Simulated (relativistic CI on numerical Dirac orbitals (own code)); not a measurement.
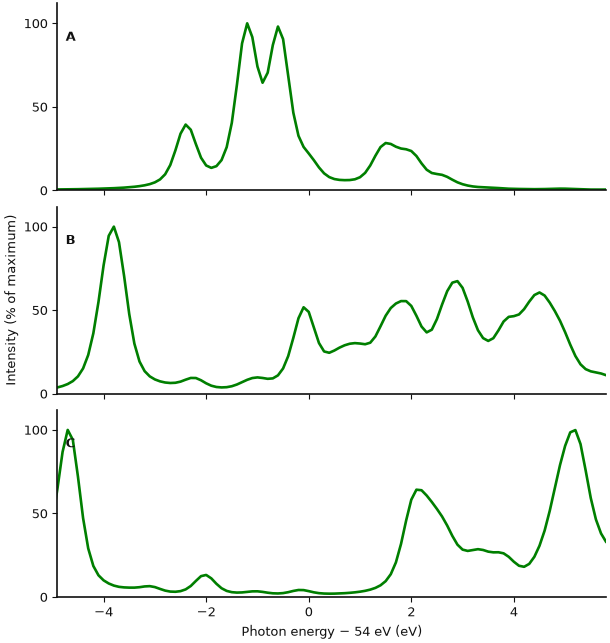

N₆,₇ X-ray absorption of Os⁴⁺ (osmium, Z = 76), [Xe] 4f¹⁴ 5d⁴, in 3 environments. Multiplet model: relativistic Dirac–Coulomb–Breit theory, one configuration a step, Slater integrals scaled by 0.8, 300 K, Voigt broadening (Lorentzian 0.3 eV, Gaussian 0.3 eV full widths), computed with a radial Dirac CI code.

(1) a field of D4h symmetry with 10Dq = 53,550, Ds = 2,790, Dt = 750 cm⁻¹
(2) no crystal field (free ion)
(3) a field of D3d symmetry with 10Dq = 66,150, Dσ = 270, Dτ = 500 cm⁻¹

Which panel belongs to which field?

Answer. A is (2), ground-state S = 1.71, maxima at 51.6 eV (39), 52.8 eV (100), 53.4 eV (98) and 55.5 eV (28); B is (1), ground-state S = 0.98, maxima at 50.2 eV (100), 51.7 eV (9), 53.0 eV (10), 53.9 eV (52), 54.9 eV (30), 55.8 eV (55), 56.9 eV (67) and 58.5 eV (61); C is (3), ground-state S = 0.97, maxima at 49.3 eV (100), 52.0 eV (13), 56.1 eV (64), 57.3 eV (29), 59.2 eV (100) and 60.2 eV (35) (heights in % of each maximum).

Caveat: free-ion energies, so absolute edge positions are off by a few eV from solids.
